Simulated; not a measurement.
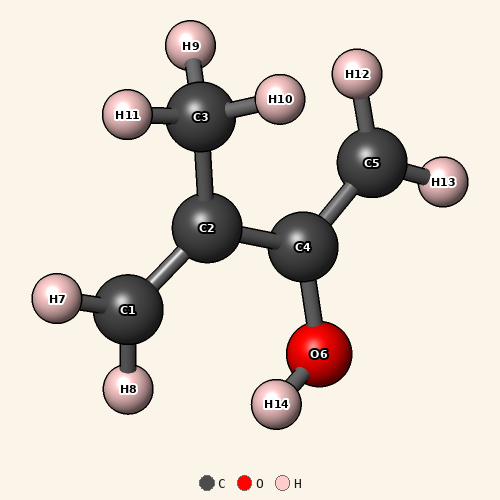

The system is C5H8O, SMILES C=C(C)C(=C)O; the picture shows the reference structure. 
- Coordinates scanned: (1) dihedral C3–C2–C4–C5; (2) dihedral C2–C4–C5–H12.
- Nothing is relaxed (all other coordinates rigid).
- The grid has 12 × 12 points.
- Energies are in kcal/mol, from the lowest grid point.
- Energies and slopes of some neighbouring points disagree (a jump in structure or state, or too coarse a mesh). The dihedral twists a double bond; near 90° a spin-restricted reference is unreliable.
- The calculation used RKS SPW92 (LDA)/def2-SVP.

Its coordinates:

```xyz
14

C    -0.9772   -0.2236    1.4758
C    -0.0803   -0.1359    0.4729
C     1.3477   -0.5098    0.6605
C    -0.5046    0.3421   -0.8503
C     0.3655    0.7045   -1.8149
O    -1.8296    0.4308   -1.0686
H    -0.6912   -0.6101    2.4683
H    -2.0181    0.1356    1.3713
H     2.0092    0.3728    0.5119
H     1.6688   -1.2723   -0.0819
H     1.5307   -0.9030    1.6807
H     1.4488    0.6900   -1.6304
H    -0.0091    1.0513   -2.7907
H    -2.2737   -0.1019   -0.3760
```

Range: dihedral C3–C2–C4–C5 from −180 to 150°; dihedral C2–C4–C5–H12 from −180 to 150°.

Predict the map.

The lowest grid point is at dihedral C3–C2–C4–C5 = 0°, dihedral C2–C4–C5–H12 = 0°. Some other grid points that lie below all their computed neighbours, which need not make them true minima: dihedral C3–C2–C4–C5 = 0°, dihedral C2–C4–C5–H12 = −180° (0.05 kcal/mol higher); dihedral C3–C2–C4–C5 = 150°, dihedral C2–C4–C5–H12 = 0° (4.0 kcal/mol higher); dihedral C3–C2–C4–C5 = 150°, dihedral C2–C4–C5–H12 = −180° (4.1 kcal/mol higher). The highest grid point, dihedral C3–C2–C4–C5 = 120°, dihedral C2–C4–C5–H12 = 90°, lies 80 kcal/mol above the lowest.

| dihedral C2–C4–C5–H12 ↓, dihedral C3–C2–C4–C5 → | −180 | −150 | −120 | −90 | −60 | −30 | 0 | 30 | 60 | 90 | 120 | 150 |
| --- | --- | --- | --- | --- | --- | --- | --- | --- | --- | --- | --- | --- |
| 150 | 12 | 14 | 15 | 16 | 14 | 9 | 8 | 10 | 14 | 16 | 14 | 10 |
| 120 | 35 | 39 | 42 | 42 | 40 | 35 | 32 | 34 | 38 | 43 | 41 | 35 |
| 90 | 68 | 74 | 79 | 80 | 76 | 73 | 69 | 69 | 72 | 79 | 80 | 72 |
| 60 | 40 | 40 | 45 | 47 | 43 | 37 | 38 | 42 | 45 | 46 | 45 | 44 |
| 30 | 15 | 14 | 17 | 19 | 16 | 11 | 11 | 14 | 17 | 18 | 17 | 16 |
| 0 | 5 | 5 | 6 | 8 | 6 | 0 | 0 | 2 | 6 | 8 | 5 | 4 |
| −30 | 12 | 14 | 15 | 16 | 14 | 9 | 8 | 10 | 14 | 16 | 14 | 10 |
| −60 | 35 | 39 | 42 | 42 | 40 | 34 | 32 | 34 | 38 | 43 | 40 | 35 |
| −90 | 68 | 74 | 79 | 80 | 76 | 73 | 69 | 69 | 72 | 79 | 80 | 72 |
| −120 | 40 | 40 | 45 | 47 | 43 | 37 | 38 | 42 | 45 | 46 | 45 | 44 |
| −150 | 15 | 14 | 17 | 19 | 16 | 11 | 11 | 14 | 17 | 18 | 17 | 16 |
| −180 | 5 | 5 | 6 | 8 | 6 | 1 | 0 | 2 | 6 | 8 | 5 | 4 |

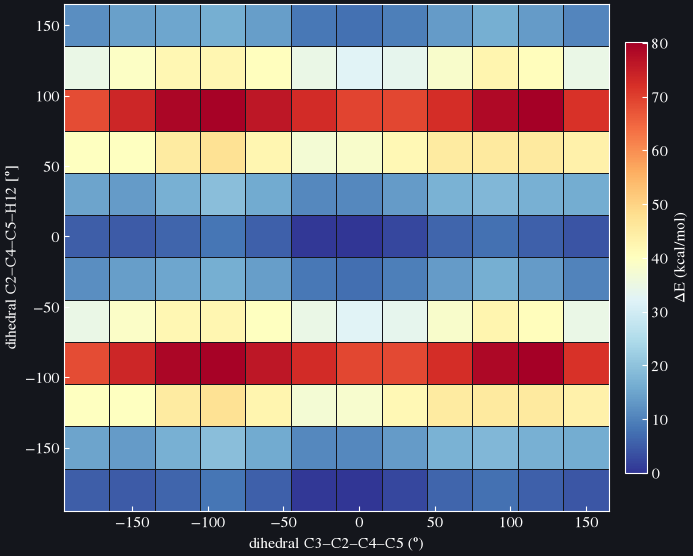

Drawn: one coloured cell a grid point.

Time for the 144 points that were run: 8.6 min on 1 thread of Arm Neoverse V2, with other jobs on the host.
